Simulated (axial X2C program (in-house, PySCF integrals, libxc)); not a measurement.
**Run report: ZrBr⁺, relativistic diatomic calculation**

ZrBr⁺, single determinant with Ω = 1 (not the lowest found). The distance is the PBE0 minimum at charge 1. Computed at this level: expectation values, HF and Kohn-Sham, two-component X2C with atomic mean-field Coulomb and Gaunt terms, Zr dyall-cv3z, Br dyall-cv3z (cores contracted) (axial X2C program (in-house, PySCF integrals, libxc)).

## Input file
```
{"zs": [40, 35], "q": 1, "bas": ["dyall-cv3z", "dyall-cv3z"], "r0": 2.68, "levels": ["PBE0", "HF", "PBE", "LDA", "B3LYP"], "nst": 3}
```

The line is the task of a batch: nuclear charges, charge, bases, the levels to run, a first guess of the distance and further settings. This report covers the levels named above. The log is that of the reference distance, started from orbitals converged before.

The run was one of a batch that the task file lists, launched with:
```bash
python <driver script> task.json out
```

## Log
```
two-component X2C + atomic mean field  PBE0
basis functions 263  fitting functions 1311  grid points 5805
iter        total energy     max residual
   1      -6201.595371724     6.76e-06
   2      -6201.595371726     4.85e-06
converged
one-electron -9192.93489302  Coulomb 2889.97897603  exact exchange -51.00647521  xc functional -156.32312912  nuclear repulsion 311.28071231  atomic mean-field constant -2.59056271
```

## Expectation values by level of theory

| quantity | PBE0 | HF | PBE | LDA | B3LYP |
| --- | --- | --- | --- | --- | --- |
| effective field for an electron dipole moment (GV/cm) | −0.0951 | −0.119 | −0.0787 | 0.00739 | −0.147 |
| field gradient at the first nucleus (a.u.) | 1.61 | 1.55 | 1.55 | 1.55 | 1.60 |
| field gradient at the second nucleus (a.u.) | 0.516 | 0.305 | 0.457 | 0.444 | 0.497 |
| A∥/gI, first nucleus (MHz) | −522 | −696 | −475 | −379 | −464 |
| A∥/gI, second nucleus (MHz) | 3.18 | −24.4 | 12.1 | 6.17 | 2.53 |

Each column comes from one determinant with 2 or more unpaired spinors, which can mix states, in a basis with contracted cores. The levels disagree widely: the effective field runs from −0.147 to 0.00739 GV/cm and A∥/gI at the second nucleus runs from −24.4 to 12.1 MHz. They may not all have settled in the same state, and these values aren't reliable properties of the molecule.

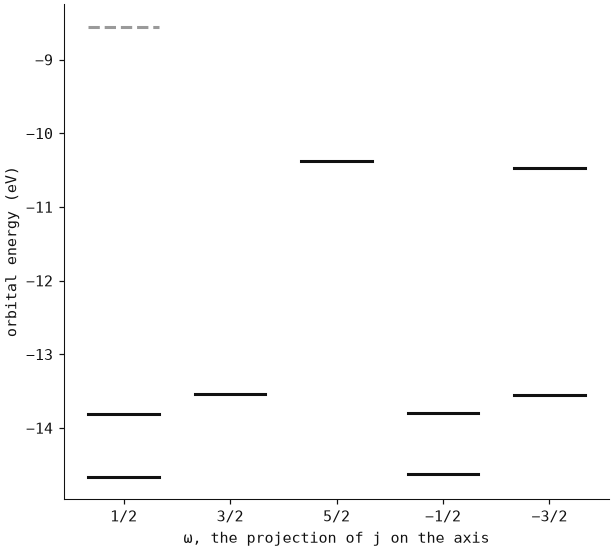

**Figure 1.** Orbital energies (PBE0) near the frontier at 2.38 Å, filled (solid) and empty (dashed). The highest filled spinor (5/2; 100 % Zr d) lies at −10.37 eV, the lowest empty one (1/2; 61 % Zr s, 34 % Zr d) at −8.55 eV.

## Results in brief

- outcome: converged; the levels of theory disagree widely
- hardware: 1 thread of Arm Neoverse N1, 16 GiB of memory available, shared host
- wall time: 8 s
- peak memory: 0.56 GiB
